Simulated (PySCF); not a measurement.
```xyz
23

C     2.8746    1.3897   -0.9679
C     2.3556    0.7249   -0.1159
C     1.6954   -0.0747    0.8804
Si    1.4118   -1.8390    0.1990
C     0.1721   -1.7313   -1.2319
Si   -1.4650   -0.8772   -0.7903
C    -1.1103    0.8503   -0.0682
C    -2.4091    1.5618    0.3020
Si    0.0769    0.7899    1.4164
H     3.3479    1.9727   -1.7002
H     2.3495   -0.1408    1.7531
H     0.8859   -2.6793    1.2842
H     2.6913   -2.4007   -0.2614
H     0.6399   -1.1974   -2.0587
H    -0.0415   -2.7329   -1.5995
H    -2.1969   -1.6828    0.2001
H    -2.3091   -0.7492   -1.9915
H    -0.6181    1.4394   -0.8497
H    -3.0745    1.6332   -0.5570
H    -2.2157    2.5696    0.6665
H    -2.9327    1.0180    1.0853
H    -0.5167    0.0315    2.5289
H     0.3837    2.1513    1.8864
```

Geometry: GFN2-xTB.

Theory: PBE0/pcSseg-1, SCF density, gas phase, non-relativistic (PySCF).

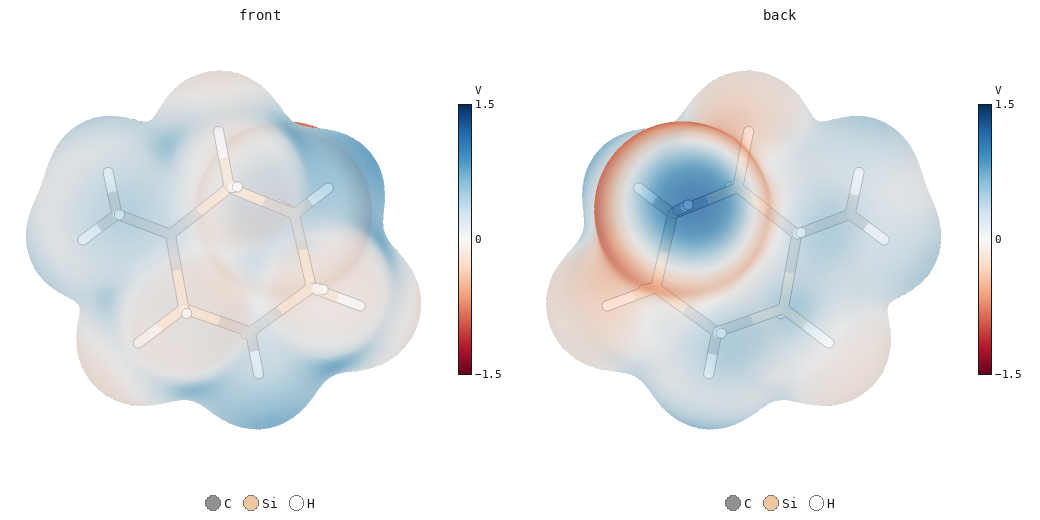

C6H14Si3. The molecular electrostatic potential painted on the density surface at 0.001 e/bohr³, seen from the front and from behind; the colour scale runs from red (negative) to blue (positive).

Q: Describe the electrostatic potential map.

A: The most negative region (about −0.8 V, or −18 kcal/mol for a unit charge) lies over C1 and C2, the most positive (about +1.0 V, or +23 kcal/mol for a unit charge) over H10.

Q: How polar is the molecule by this calculation?

A: Its dipole moment is 0.52 D.

The PBE0/pcSseg-1 NMR shielding run behind this (23 atoms in its input) took 73 s (wall time) on one thread of Arm Neoverse V1, with a peak memory of 1.1 GiB. The host was shared, so the time is rough.
